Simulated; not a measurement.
**Be2Ag3F: a trial structure relaxed**

The task: take a trial cell of Be2Ag3F to zero force and stress.

Program: an electronic-structure code. Level of theory: DFT PBE, scalar-relativistic, plane waves, PAW. These are calculated values, not measurements.

2 further runs of the same task are left out: 1 that didn't finish, 1 set aside as unsound or not needed.

## (1) The system as given

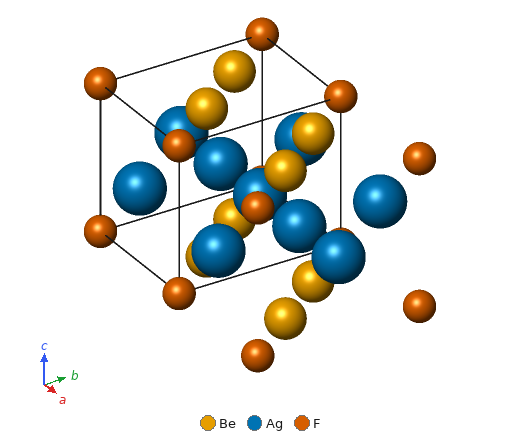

Start, viewed slightly off an axis; beryllium amber, silver blue, fluorine orange. 2×1×1 cells are drawn. Atoms on the faces are drawn again on the opposite ones.

Coordinates:

```xyz
6
Lattice="5.4003 0.0000 0.0000 -2.7001 4.6768 0.0000 0.0000 0.0000 3.3792" Properties=species:S:1:pos:R:3 pbc="T T T"
Be    0.0000    3.1178    0.0000
Be    2.7001    1.5589    0.0000
Ag    2.7001    0.0000    1.6896
Ag    1.3501    2.3384    1.6896
Ag   -1.3501    2.3384    1.6896
F     0.0000    0.0000    0.0000
```

The cell is invented: species swapped into a database cell of ZrCo3B2 (P6/mmm, No. 191), with F on the Zr sites, Ag on the Co sites and Be on the B sites. Its size is a rough estimate.

## (2) A first look at the guess

The input, input.yaml:

```yaml
crystal:
  lattice:
    - [5.40026349, 0.0, 0.0]
    - [-2.70013174, 4.67676537, 0.0]
    - [0.0, 0.0, 3.37919053]
  atoms:
    - { symbol: Be, position: [0.33333333, 0.66666667, 0.0] }
    - { symbol: Be, position: [0.66666667, 0.33333333, 0.0] }
    - { symbol: Ag, position: [0.5, 0.0, 0.5] }
    - { symbol: Ag, position: [0.5, 0.5, 0.5] }
    - { symbol: Ag, position: [0.0, 0.5, 0.5] }
    - { symbol: F, position: [0.0, 0.0, 0.0] }
basis:
  ecutwfc: 420
kpoints:
  mp_grid: { grid: [6, 6, 6] }
hamiltonian:
  xc: pbe
scf:
  occupations: { method: gaussian, width: 0.1 }
  lower_state_search: "off"
output:
  forces: true
  stress: true
  eigenvalues: true
```

Run with:

```console
$ dft run input.yaml --threads 1 --pin off --max-ram 2048MiB --backend cpu --events-out ev --progress --plain --runs-dir out
```

Standard output, shortened:

```text
[...]
SCF converged after 7 iterations
Free energy (F): -23761.472935 eV
[...]
E sigma→0 (E₀):  -23761.468334 eV
Entropy (-TS):   -0.009201 eV (-1.534 meV/atom)
Fermi energy:    11.705988 eV
[...]
--- Forces (eV/Å), atoms counted from 1 ---
  atom   1  Be    -0.00000000     0.00000000     0.00000000
  atom   2  Be     0.00000000    -0.00000000     0.00000000
  atom   3  Ag    -0.00000000     0.00000000     0.00000000
  atom   4  Ag     0.00000000     0.00000000     0.00000000
  atom   5  Ag     0.00000000     0.00000000     0.00000000
  atom   6  F      0.00000000    -0.00000000     0.00000000
[...]
--- Stress (GPa, compression-positive) ---
       10.002045       0.000000       0.000000
        0.000000      10.002045       0.000000
        0.000000       0.000000      17.792819
  P = ⅓ Tr σ = 12.5990 GPa (125.990 kbar)
--- Band table (eV; the first three rows and the last of 28) ---
[...]
```

Wall time 8.2 s (1 thread of Intel Xeon Platinum 8259CL at 2.50GHz (Skylake/Cascade Lake), shared host); peak memory 0.44 GiB.

The probe gives pressure 12.6 GPa, largest force 0.00 eV/Å, gap on this mesh none (metal). A guess like this is first relaxed loosely on the coarse mesh.

## (3) Spin check on a coarse mesh

input.yaml, as its differences from that of step 2:

```diff
@@ -8,5 +8,5 @@
     - { symbol: Be, position: [0.66666667, 0.33333333, 0.0] }
-    - { symbol: Ag, position: [0.5, 0.0, 0.5] }
-    - { symbol: Ag, position: [0.5, 0.5, 0.5] }
-    - { symbol: Ag, position: [0.0, 0.5, 0.5] }
+    - { symbol: Ag, position: [0.5, 0.0, 0.5], spin: 1.0 }
+    - { symbol: Ag, position: [0.5, 0.5, 0.5], spin: 1.0 }
+    - { symbol: Ag, position: [0.0, 0.5, 0.5], spin: 1.0 }
     - { symbol: F, position: [0.0, 0.0, 0.0] }
@@ -25 +25,4 @@
   eigenvalues: true
+  populations: true
+magnetization:
+  spin_polarized: true
```

Run with:

```console
$ dft run input.yaml --threads 1 --pin off --max-ram 2048MiB --backend cpu --events-out ev --progress --plain --runs-dir out
```

Standard output, shortened:

```text
[...]
SCF converged after 15 iterations
Magnetization: 0.0000 μB (34.0000 up, 34.0000 down)
Absolute magnetization: 0.0000 μB (∫|ρ↑−ρ↓|, with the PAW one-centre terms)
Spin contamination: 0.0000 ħ² per cell (⟨S²⟩ above its minimum at these occupations)
[...]
        0.000000       0.000000      17.793234
  P = ⅓ Tr σ = 12.5992 GPa (125.992 kbar)
--- Band table (eV; the first three rows and the last of 56) ---
[...]
--- Löwdin populations: 6 sites ---
  site symbol       q [e]    m [muB]
     0     Be      1.1269     0.0000
     1     Be      1.1269     0.0000
     2     Ag     18.9341     0.0000
     3     Ag     18.9341     0.0000
     4     Ag     18.9341     0.0000
     5      F      7.6757     0.0000
  spilling = 0.018648 (of n_electrons = 68.000000)
```

It took 19 s on 1 thread of Intel Xeon Platinum 8259CL at 2.50GHz (Skylake/Cascade Lake), shared host; peak memory 0.49 GiB.

Per atom:

```
atom  Löwdin electrons
 Be1              1.13
 Be2              1.13
 Ag3             18.93
 Ag4             18.93
 Ag5             18.93
  F6              7.68
```

The Löwdin counts miss 1.27 of the 68 electrons, which the atomic orbitals do not span, so they are no charges.

The same cell is solved with trial moments on Ag. The largest site moment that stays is 0.00 μB and the cell's total 0.00 μB. The workflow keeps spin only above 0.25 μB on a site, so the next run goes without spin.

(Continued in part 2 of 3.)
